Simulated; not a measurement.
# Ionisation energy of six layers of 2H-MoSe₂

Six layers of 2H-MoSe₂ between vacuum on both sides (PBE-D3(BJ), 18 × 18 k-points in the plane). The curve is the electrostatic potential energy of an electron, averaged over planes parallel to the surface; zero is the valence edge.

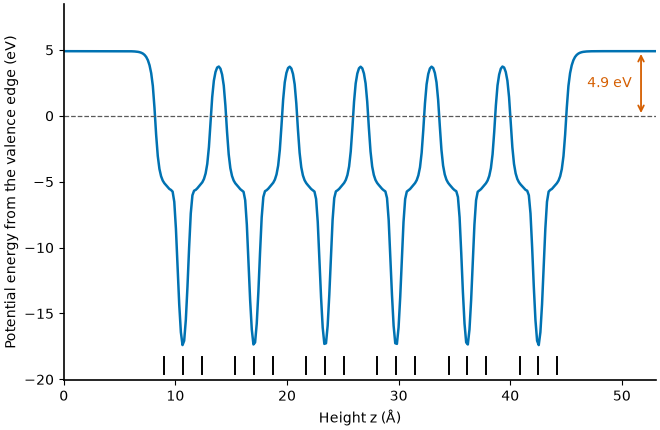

Away from the layers the potential is flat, and its height above the valence edge is the ionisation energy: 4.9 eV on both faces. The ticks at the foot mark the 18 atomic layers, 35.2 Å from the first to the last. Near the atoms the curve depends on how their cores are smoothed; only its flat parts count here. PBE puts the valence edge too high as a rule, so measured ionisation energies tend to be larger.

Unless a measurement is named, the values are calculated.

Run time: 5.3 min on 4 threads of Arm Neoverse V1, shared host (SCF, bands and DOS, PBE-D3(BJ), MoSe2, 18 atoms, k-mesh 18×18×1, cutoff 420 eV).
